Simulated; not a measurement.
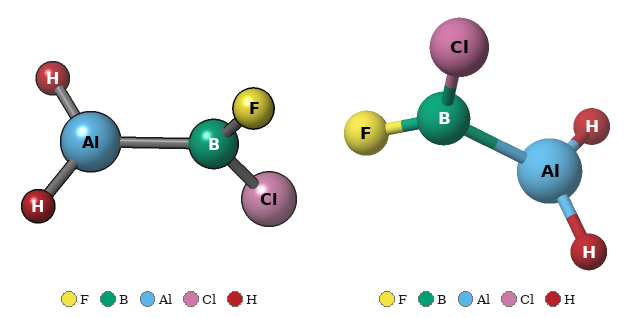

Both panels show the same species.

Computed geometry: PBE0-D4/def2-TZVP optimisation. No frequency run is at hand to confirm it as a minimum.

Which formula does it have?

Answer. AlBClFH2, 6 atoms: 1 aluminium, 1 boron, 1 chlorine, 1 fluorine and 2 hydrogen.

How many atoms are distinct by symmetry?

Answer. 5: 1 F, 1 B, 1 Al, 1 Cl, 2 H.

Count the bonded pairs by element.

Answer. 2 Al–H, 1 B–F, 1 Al–B, 1 B–Cl. Sticks follow a distance rule.

What is the point group of this geometry?

Answer. Cs.

The parts below concern this one geometry. Atoms keep their numbers from picture to picture.

**Shape**

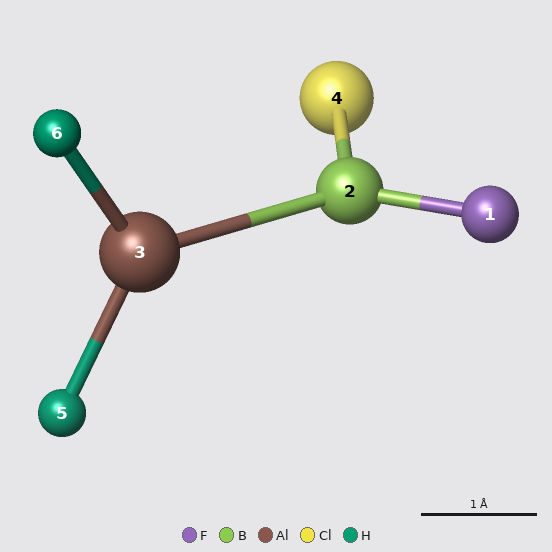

No frequency run is at hand to confirm it as a minimum.

Give the bond lengths.

```tsv
bond	length (Å)
F1–B2	1.319
B2–Al3	2.142
B2–Cl4	1.773
Al3–H5	1.587
Al3–H6	1.587
```

**Charges**

The questions are on Mulliken charges. No frequency run is at hand to confirm it as a minimum. Properties computed with RKS PBE0-D4/def2-TZVP.

List the Mulliken charges.

| atom | value (e) |
| --- | --- |
| F1 | −0.19 |
| B2 | 0.30 |
| Al3 | 0.20 |
| Cl4 | −0.14 |
| H5 | −0.09 |
| H6 | −0.09 |

**Electronic properties**

No frequency run is at hand to confirm it as a minimum. Properties computed with RKS PBE0-D4/def2-TZVPP.

Computed properties:

- HOMO energy (Kohn–Sham orbital): −7.86 eV
- LUMO energy (Kohn–Sham orbital): −1.96 eV
- HOMO–LUMO gap: 5.90 eV

**Dipole moment**

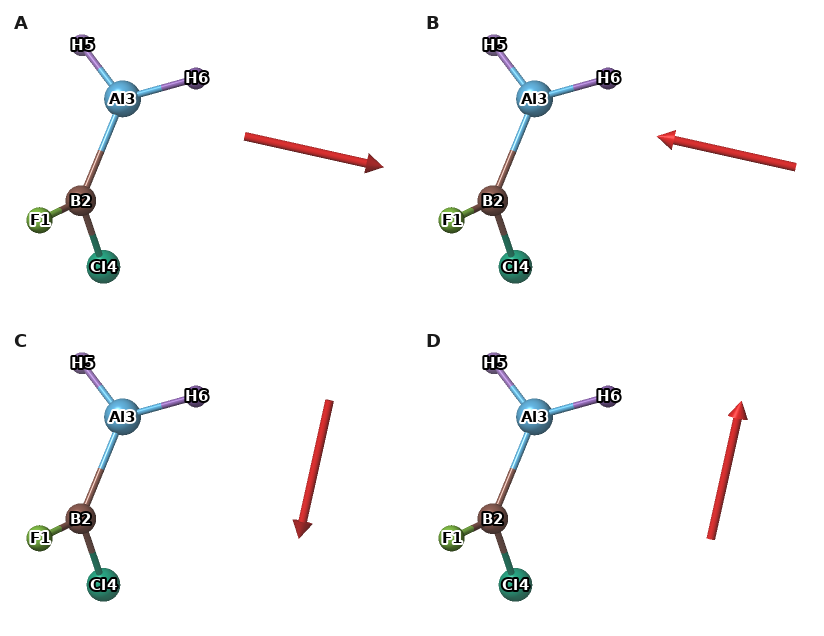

The same molecule four times, each with an arrow. No frequency run is at hand to confirm it as a minimum. Method: RKS PBE0-D4/def2-TZVP.

Which arrow points along the dipole moment, from the negative to the positive end?

Answer. D. The dipole moment is 0.77 D; it points from the side of Cl4 to the side of H5, H6 (the outermost atoms at the two ends).

Mulliken values depend strongly on the basis set and can even reverse the polarity of a bond.

Wall time of the runs with 6 atoms in the input: PBE0-D4/def2-TZVPP, 1.3 s; PBE0-D4/def2-TZVP, 10 s. They ran on 2 threads of Intel Xeon 6975P-C. Launch command: `dft run in.yaml --threads 2 --pin off --events-out ev --progress --plain --max-ram 4352MiB`. Each time covers all that its run computed. The hosts were shared, so the times are rough. The program was a development build.
